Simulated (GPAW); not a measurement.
# GaN: electron bands

A single layer of GaN with a hexagonal cell, flat; a = 3.263 Å in the plane. These bands were calculated in GPAW with the PBE functional (a plane-wave cutoff of 600 eV). Dots are the computed points. Zero is the top of the valence band.

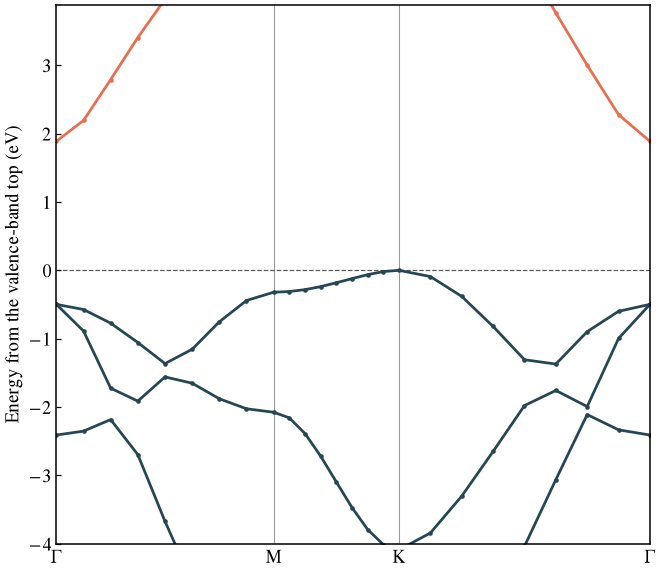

Along this path the valence-band top lies at K and the conduction-band bottom at Γ. The gap between them is 1.89 eV and indirect; the smallest vertical gap is 2.39 eV, at Γ. Gaps from PBE tend to fall short of measured ones, often by a third or more.

```
point  highest filled (eV)  lowest empty (eV)  difference (eV)
    Γ                −0.50               1.89             2.39
    M                −0.32               4.68             5.00
    K                 0.00               4.95             4.95
```

Some of these levels lie outside the frame of the plot.

Measured cost of this study's runs, whether or not they are used above (GPAW, PBE, GaN, 2 atoms, cutoff 600 eV), all on 4 MPI ranks of Arm Neoverse V1, shared host:

| run | k-mesh | wall time |
| --- | --- | --- |
| SCF | 12×12×1 | 6.1 s |
| bands | – | 6.1 s |

Each time is that of one step. Some steps read the files of earlier runs, which need not all be listed here.
